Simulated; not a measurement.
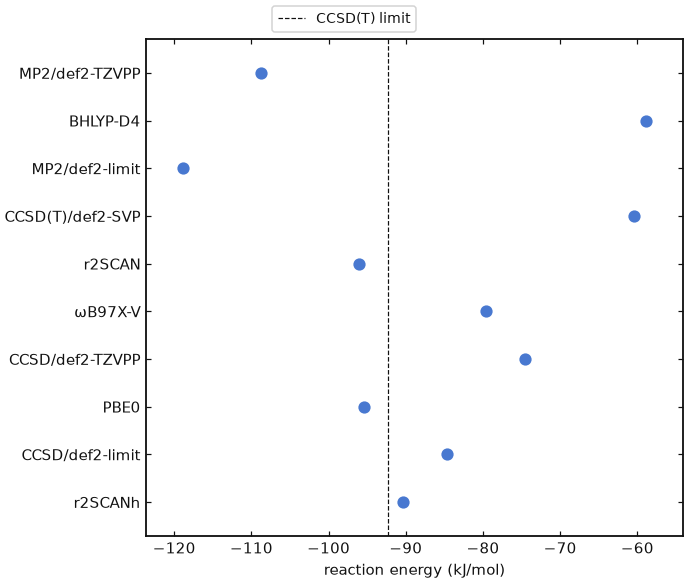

Electronic reaction energy of SiH₃O₂F (O[SiH](O)F) + HO ([OH]) [doublet] → SiH₂O₂F (O[Si](O)F) [doublet] + H₂O (O) (SMILES in brackets) at several levels (functionals in def2-TZVPP unless a basis is named), isolated molecules at PBE0-D4 triple-zeta geometries, minima by their frequencies, no zero-point or thermal terms. The line is frozen-core CCSD(T) at the basis limit (MP2 extrapolated from triple and quadruple zeta, plus CCSD(T) less MP2 in a smaller set). No dispersion term is added to r2SCAN, PBE0 and r2SCANh. The distance of MP2/def2-TZVPP, CCSD(T)/def2-SVP and CCSD/def2-TZVPP to the limit includes basis error. The limit lies 10.1 kJ/mol from CCSD(T)/def2-TZVPP, so the line itself is uncertain by a part of that.

What range do the values span, the line included?

Answer. From −118.9 kJ/mol (MP2/def2-limit) to −58.9 kJ/mol (BHLYP-D4).

What do zero-point energy and temperature add?

Answer. Zero-point change 9.0 kJ/mol; at 298.15 K and 1 bar the CCSD(T) limit plus thermal terms gives an enthalpy of reaction of −82.2 and a free energy of −85.3 kJ/mol (harmonic PBE0-D4 modes, ideal gas).
